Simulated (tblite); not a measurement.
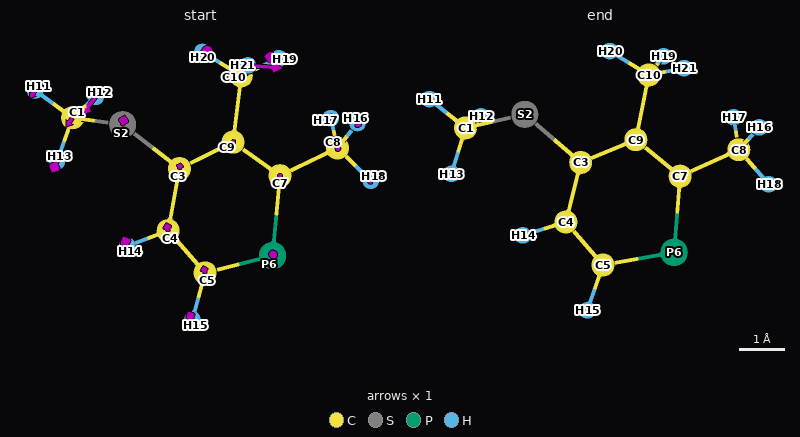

The structure of C8H11PS before (left) and after (right) a relaxation, at one scale. The purple arrows give the displacements, at their true length.

A ball-and-stick model, seen at a tilt.

Computed with tblite 0.8.0, GFN2-xTB geometry optimisation, gas phase. 

What changed between the two?

Over 110 geometry steps the energy falls by 0.564 eV. H21 moves most after the best rigid fit: 0.88 Å. By element the largest moves are H 0.88 Å, S 0.32 Å, C 0.28 Å, P 0.26 Å. Some distances before and after: P6–C7 1.862 → 1.745 Å, C5–P6 1.827 → 1.730 Å, C3–C4 1.426 → 1.388 Å, C3–C9 1.433 → 1.398 Å. Among the angles between lasting bonds that change: S2–C1–H11 109.6° → 106.0°, H19–C10–H20 105.7° → 109.0°, P6–C7–C9 122.5° → 125.5°. Among other motions, torsion angles change about C9–C10 by about 45°, S2–C3 by about 25°.
